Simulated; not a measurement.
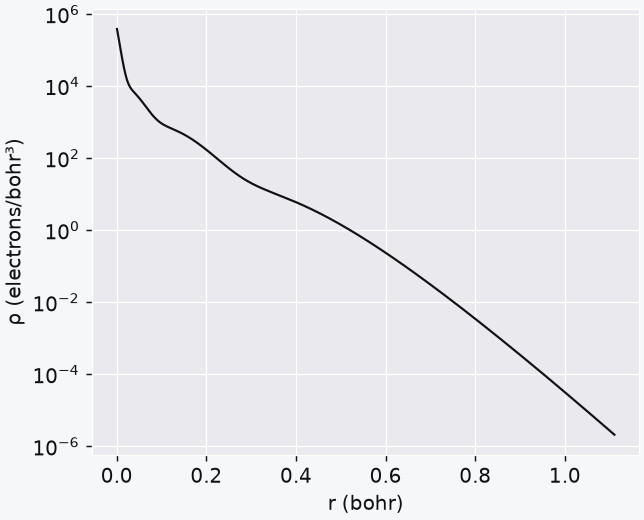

Po⁵³⁺ (Z = 84, 31 electrons); electrons: [Ar] 3d10 4s2 4p1 (high spin). The calculation used the in-house radial solver at this level: non-relativistic Kohn-Sham, r2SCAN, spin-polarised, spherical densities, point nucleus.

The plot shows the electron density ρ(r) on a logarithmic scale.

### Describe it and give its main numbers.

The density falls from 390000 electrons/bohr³ at the inner end (r = 0.00060 bohr) to 0.001 at r = 0.855 bohr, a common measure of the size of an atom or ion. At the nucleus d ln ρ/dr is −170 per bohr, near the cusp value −2Z = −168. The steps in the slope mark the shells; the radial density has its minima at 0.023 and 0.098 bohr.

The run behind this needed 0.13 s (wall time) on one thread (processor not recorded).
